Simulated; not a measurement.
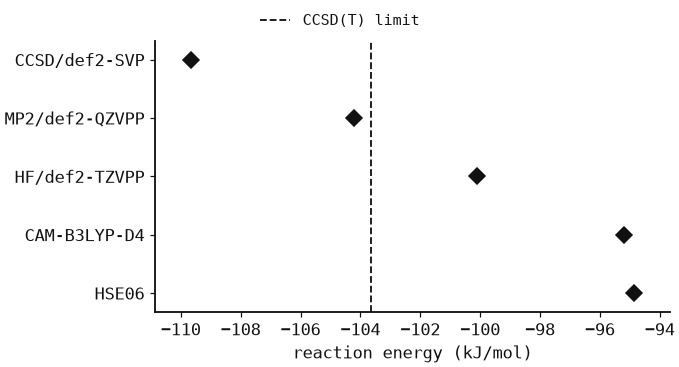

Electronic reaction energy of CH₅PSe (C[Se]P) + InH₃ ([InH3]) → CH₅InSe (C[Se][InH2]) + PH₃ (P) (SMILES in brackets) at several levels (functionals in def2-TZVPP unless a basis is named), isolated molecules at PBE0-D4 triple-zeta geometries, minima by their frequencies, no zero-point or thermal terms. The line is frozen-core CCSD(T) at the basis limit (MP2 extrapolated from triple and quadruple zeta, plus CCSD(T) less MP2 in a smaller set). No dispersion term is added to HSE06. The distance of CCSD/def2-SVP and MP2/def2-QZVPP to the limit includes basis error. Core potentials past Kr.

What range do the values span, the line included?

From −109.7 kJ/mol (CCSD/def2-SVP) to −94.9 kJ/mol (HSE06).

Give the values.

| level | kJ/mol | less CCSD(T) limit |
| --- | --- | --- |
| CCSD/def2-SVP | −109.7 | −6.0 |
| MP2/def2-QZVPP | −104.2 | −0.6 |
| HF/def2-TZVPP | −100.1 | 3.5 |
| CAM-B3LYP-D4 | −95.2 | 8.5 |
| HSE06 | −94.9 | 8.8 |
| CCSD(T) limit | −103.7 | 0.0 |

Known limits of this run: no scalar relativity up to krypton; outer-core shells are correlated without core-valence functions, which makes the correlated values less sure; spin-orbit coupling is left out, and with In it can shift these values.
